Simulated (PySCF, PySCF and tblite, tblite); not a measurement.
# C5H9NOS: a path driven as rotation about a bond, and NMR exchange, part 2 of 2

PySCF and tblite. Atoms count from 0. The steps go on from the part before.

## Step 9: Shieldings, end: PBE0/pcSseg-1

What the job is given:

```
{"job": {"kind": "nmr", "xc": "PBE0", "basis": "pcSseg-1", "pop": false}, "charge": 0, "multiplicity": 1}
C      0.394523    -2.246612    -0.402999
C     -0.201092    -1.077463    -0.207385
S     -1.157684    -0.301464    -1.477555
C     -2.138453     0.898617    -0.526633
C     -0.116455    -0.347002     1.099397
O     -0.857733    -0.590711     2.029457
N      0.826396     0.615973     1.171190
C      1.805189     0.964539     0.173500
H      0.993228    -2.698834     0.368428
H      0.298140    -2.779390    -1.332626
H     -1.509453     1.720454    -0.195961
H     -2.596305     0.398598     0.320834
H     -2.902394     1.264631    -1.205325
H      0.905803     1.073279     2.069866
H      2.807029     0.659541     0.486878
H      1.565942     0.465942    -0.763045
H      1.803917     2.044120     0.010986
```

What it wrote:

```text
coarse grid: 14784 points
cycle   1  E = -723.3196317232  dE =  1.189e+00  |g| = 8.572e-01  |ddm| = 3.793e+00
cycle   2  E = -722.7531778265  dE =  5.665e-01  |g| = 1.883e+00  |ddm| = 2.566e+00
cycle   3  E = -723.4596300136  dE = -7.065e-01  |g| = 2.038e-01  |ddm| = 2.016e+00
cycle   4  E = -723.4678236251  dE = -8.194e-03  |g| = 8.775e-02  |ddm| = 2.357e-01
cycle   5  E = -723.4693444533  dE = -1.521e-03  |g| = 2.784e-02  |ddm| = 8.120e-02
cycle   6  E = -723.4695236549  dE = -1.792e-04  |g| = 8.103e-03  |ddm| = 3.258e-02
cycle   7  E = -723.4695374909  dE = -1.384e-05  |g| = 2.985e-03  |ddm| = 9.785e-03
cycle   8  E = -723.4695394274  dE = -1.936e-06  |g| = 6.239e-04  |ddm| = 2.643e-03
final grid: 138336 points
cycle   9  E = -723.5279242537  dE = -2.680e-05  |g| = 1.341e-02  |ddm| = 3.864e-02
cycle  10  E = -723.5278387477  dE =  8.551e-05  |g| = 2.475e-02  |ddm| = 2.970e-02
cycle  11  E = -723.5279604439  dE = -1.217e-04  |g| = 3.330e-03  |ddm| = 2.101e-02
cycle  12  E = -723.5279627252  dE = -2.281e-06  |g| = 3.120e-04  |ddm| = 2.952e-03
cycle  13  E = -723.5279627473  dE = -2.208e-08  |g| = 1.675e-04  |ddm| = 5.716e-04
cycle  14  E = -723.5279627538  dE = -6.569e-09  |g| = 5.879e-05  |ddm| = 1.992e-04
cycle  15  E = -723.5279627546  dE = -8.033e-10  |g| = 1.768e-05  |ddm| = 7.347e-05
converged SCF energy = -723.5279627546

GIAO shielding tensors (ppm)
atom      isotropic    diamagn.    paramagn.     s11        s22        s33       span
  0 C       71.615     249.638    -178.024    -35.926     86.637    164.132    200.058
  1 C       34.605     266.644    -232.039    -75.486     43.798    135.504    210.990
  2 S      489.735    1056.713    -566.979    308.088    442.282    718.835    410.747
  3 C      168.023     252.003     -83.980    151.449    165.299    187.320     35.871
  4 C       16.594     246.438    -229.844    -71.246     33.209     87.819    159.065
  5 O      -99.418     400.408    -499.826   -382.688   -205.641    290.074    672.763
  6 N      144.026     328.508    -184.482     40.440    154.719    236.920    196.480
  7 C      154.931     245.185     -90.254    135.394    144.902    184.497     49.103
  8 H       26.250      30.111      -3.862     22.035     25.151     31.563      9.528
  9 H       26.216      30.120      -3.904     22.920     24.732     30.996      8.076
 10 H       29.502      31.689      -2.187     24.261     28.837     35.407     11.145
 11 H       29.050      30.101      -1.050     24.086     27.770     35.295     11.209
 12 H       29.888      28.545       1.342     24.749     26.788     38.126     13.378
 13 H       27.387      33.314      -5.927     21.776     25.610     34.774     12.999
 14 H       28.784      28.311       0.474     23.967     26.298     36.087     12.120
 15 H       27.980      30.100      -2.120     23.566     29.627     30.748      7.183
 16 H       28.856      29.029      -0.173     24.588     26.585     35.394     10.805
```

It took 84 s on 1 thread of Intel Xeon at 2.50GHz, shared host; peak memory 0.88 GiB.

This run: HOMO -6.37 eV, LUMO -0.16 eV; dipole 3.55 D.

## Step 10: Kinetics and line shapes

What the job is given:

```
{"job": {"smiles": "C=C(SC)C(=O)NC", "charge": 0, "mult": 1, "motion": "rotation", "what": "amide", "atoms": [4, 6], "drives": [{"terms": [["t", [1, 4, 6, 7], 0.25], ["t", [1, 4, 6, 13], 0.25], ["t", [5, 4, 6, 7], 0.25], ["t", [5, 4, 6, 13], 0.25]], "by": 180, "n": 12}], "flip": [4, 6], "study": "path", "level": {"kind": "nmr", "xc": "PBE0", "basis": "pcSseg-1"}, "fields": [360, 500, 900], "first": 5, "seed": 408, "kind": "path"}, "charge": 0, "multiplicity": 1}
C     -0.309703    -2.590491    -0.192095
C     -0.414878    -1.280806    -0.014886
S     -2.009030    -0.483514     0.019168
C     -1.757807     0.718916    -1.326939
C      0.795506    -0.433196     0.226387
O      1.880324    -0.716332    -0.239443
N      0.565739     0.644436     1.006348
C      1.614663     1.538083     1.424008
H      0.659942    -3.059688    -0.176732
H     -1.171587    -3.216633    -0.344074
H     -1.653496     0.180495    -2.264140
H     -0.874135     1.318355    -1.131544
H     -2.643411     1.345222    -1.351405
H     -0.356988     0.766259     1.399883
H      1.767308     1.484272     2.503922
H      2.527275     1.230010     0.915466
H      1.373278     2.566642     1.148906
```

What it wrote:

```text
stationary points (kcal/mol above the start)
  n  kind          group   xTB      DFT    lowest mode
  0  minimum      C1       0.00     0.00      45.4
  1  saddle       C1      19.42    22.44    -132.8
  2  minimum      C1       1.02     5.86      31.7

GFN2-xTB energies: T/K, barrier G, reaction G (kcal/mol), k forward, k back (1/s)
 150.00    19.56     1.04   9.79e-17   3.18e-15
 200.00    19.71     1.02    1.2e-09   1.56e-08
 250.00    19.88     1.01   2.18e-05   0.000165
 298.15    20.05     1.00     0.0124      0.067
 350.00    20.25     1.00       1.64       6.88
 400.00    20.46     1.00       55.4        194
 500.00    20.89     1.01   7.74e+03   2.13e+04

PBE0/pcSseg-1 + D3(BJ) energies: T/K, barrier G, reaction G (kcal/mol), k forward, k back (1/s)
 150.00    22.58     5.88   3.93e-21   1.44e-12
 200.00    22.73     5.86   6.05e-13   1.53e-06
 250.00    22.90     5.85   5.01e-08    0.00649
 298.15    23.07     5.84   7.61e-05       1.45
 350.00    23.27     5.84     0.0215       94.7
 400.00    23.47     5.84       1.25   1.92e+03
 500.00    23.90     5.85        372   1.33e+05
```

Barriers by level (kcal/mol; entropies in cal/(mol K)). Zero-point and thermal terms come from xTB in every row. ΔG‡ leaves symmetry out; the rate counts one path; effective ΔG‡, where given, is the barrier that would give that rate by Eyring's equation alone:

```
                 level    ΔE‡  with zero-point    ΔH‡   ΔS‡  ΔG‡ (298 K)  ΔE of reaction  k at 298 K (1/s)  effective ΔG‡
              GFN2-xTB  19.42            19.30  18.69  -4.6        20.05            1.02             0.012          20.05
PBE0/pcSseg-1 + D3(BJ)  22.44            22.32  21.71  -4.6        23.07            5.86           7.6e-05          23.07
```

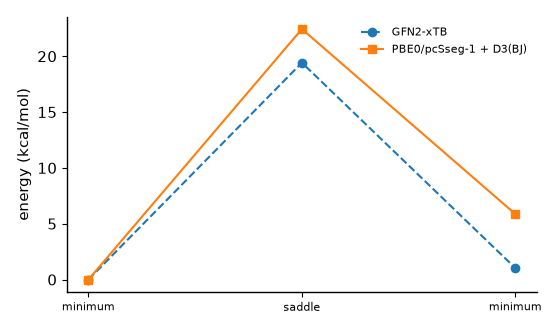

The xTB stationary points, at both levels.

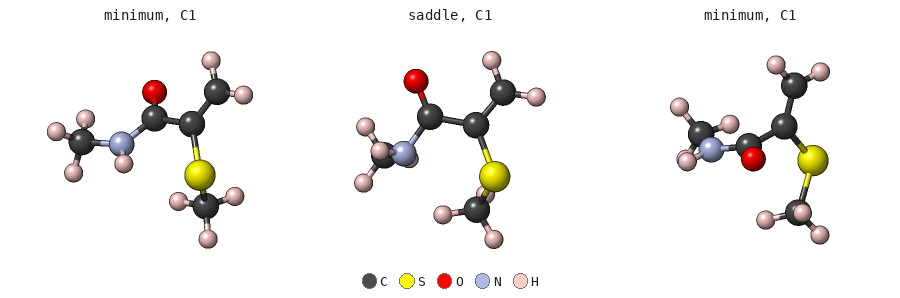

The stationary points in order.

Sites that the driver pairs across this motion, and where their lines would merge (no couplings; faster rotations or exchange between molecules can average them sooner):

```
nucleus        sites: shielding (ppm)  proton frequency (MHz)  spread (Hz)  coalescence (K)  lines at 298 K
    17O    O5: -52.1; O5 (end): -99.4                     900         5771        not given               –
    13C      C0: 51.1; C0 (end): 71.6                     900         4632        not given               –
     1H  H13: 25.13; H13 (end): 27.39                     900         2034        not given               –
    13C    C7: 160.3; C7 (end): 154.9                     900         1215        not given               –
    13C      C4: 21.8; C4 (end): 16.6                     900         1168        not given               –
     1H    H8: 24.99; H8 (end): 26.25                     900         1135        not given               –
    13C    C3: 163.6; C3 (end): 168.0                     900         1011        not given               –
     1H    H9: 25.41; H9 (end): 26.22                     900          723        not given               –
```

A dash: the driver gave no coalescence for this row (it judged the minor form too scarce).

Rows that set an atom against itself at the end compare its shielding in the two forms.

Lines of quadrupolar nuclei are broad, so their coalescence could hardly be seen.

## Step 11: Results

This closing draws on all 2 parts.

| quantity | value |
| --- | --- |
| barrier (PBE0/pcSseg-1 + D3(BJ)) | ΔE‡ 22.4, ΔG‡(298 K) 23.1 kcal/mol |
| barrier (GFN2-xTB) | ΔE‡ 19.4 kcal/mol |
| rate at 298 K | 7.6e-05 s⁻¹ |
| end of the path | 5.9 kcal/mol from the start |

In words: DFT puts the top 22.4 kcal/mol above the start (xTB: 19.4); the rate from the DFT barrier is 7.6e-05 s⁻¹ at 298 K. An error of 1.4 kcal/mol changes that rate tenfold.
